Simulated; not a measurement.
Input

```
crystal:
  periodic: [false, false, false]
  atoms:
    - {symbol: C, position_ang: [-0.996788, -0.141560, -0.625185]}
    - {symbol: C, position_ang: [1.292998, 1.171926, -0.081191]}
    - {symbol: C, position_ang: [0.048925, 0.457671, -0.376702]}
    - {symbol: Na, position_ang: [-2.857640, -1.211519, -1.069615]}
    - {symbol: H, position_ang: [1.286336, 2.192254, -0.489904]}
    - {symbol: H, position_ang: [2.168988, 0.661897, -0.506252]}
    - {symbol: H, position_ang: [1.467222, 1.260831, 1.000429]}
basis:
  gaussian:
    orbitals: def2-TZVPD
hamiltonian:
  xc: {name: PBE0}
output:
  forces: true
  orbitals: {seedname: orbitals}
```

Launched as:

```sh
dft run input.yaml --threads 1 --pin off --max-ram 2610MiB --events-out events.jsonl --progress --plain --runs-dir runs
```

Geometry: B3LYP/6-31G*.

Computed with an electronic-structure code, isolated molecule in a Gaussian basis; Kohn-Sham density functional theory, functional PBE0.

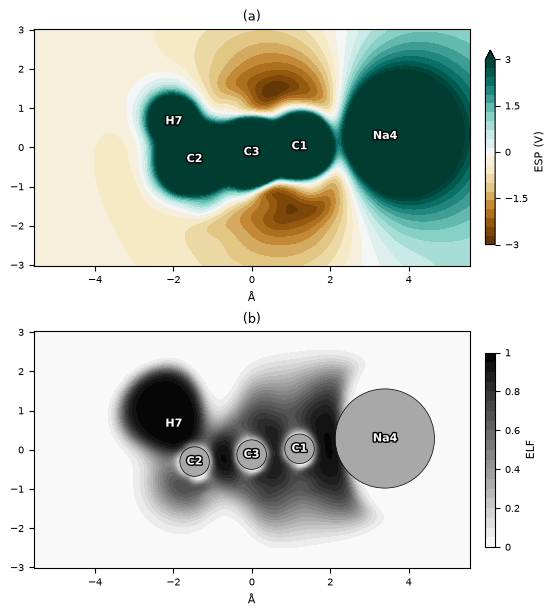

C3H3Na. (a) electrostatic potential; (b) ELF on the plane of atoms C3, C2 and H7. Grey discs cover the atomic cores in the ELF map.

### Interpret the plot.

Atoms in the plane: C, Na and H. C–C (1.23 Å): the ELF peaks at about 0.85 between the atoms (a short, multiple covalent bond). C–Na (2.19 Å): the ELF peaks at about 0.95 in the valence shell of C, 0.7 Å from its nucleus, and is about 0.45 at the midpoint. C–H (1.10 Å): the ELF climbs to about 1 towards the hydrogen, as it does in any bond to H; a covalent bond by its length. Outside the dense part of the molecule the potential is most negative (−3.0 V) near C1.

Time and hardware: the run behind this (7 atoms in its input) took 5.1 s of wall time on one thread of Intel Xeon Platinum 8488C (Sapphire Rapids). The host was shared with other jobs. The program was a development build.
